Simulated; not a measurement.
# Atoms in MgH₂

MgH₂ in the trigonal space group P3̄m1, with a = 2.967 Å and c = 4.191 Å. Cell and atoms were relaxed with LDA.

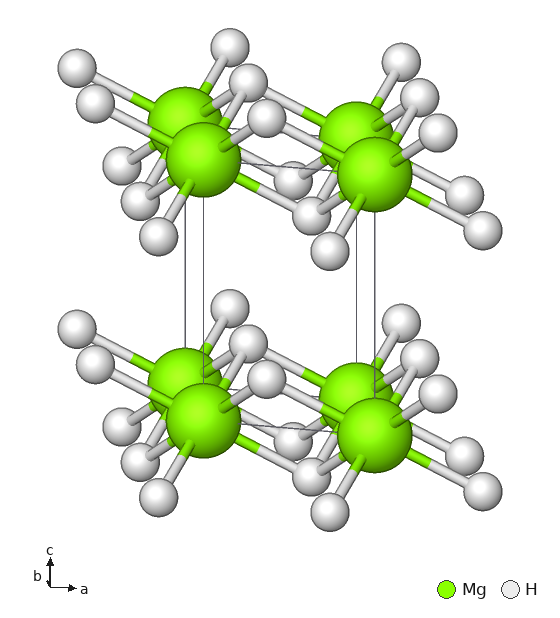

Atoms beyond the cell are drawn where they complete the neighbours of those inside.

**By how many H atoms is Mg surrounded, and in which shape?** Six H, at the corners of a distorted octahedron, 1.95 Å away.

**And seen from H: to which atoms is it bound?** To three Mg.

**Which formula do these two numbers give?** Each Mg has 6 bonds to H and each H has 3 to Mg, so there are 6/3 = 2 H for each Mg: MgH₂.

The structure was constructed for the calculation and doesn't come from an experiment.

Run time: 2.7 s on 2 threads of Arm Neoverse V2, shared host (cell relaxation, LDA, MgH2, 3 atoms, k-mesh 9×9×6, cutoff 420 eV).
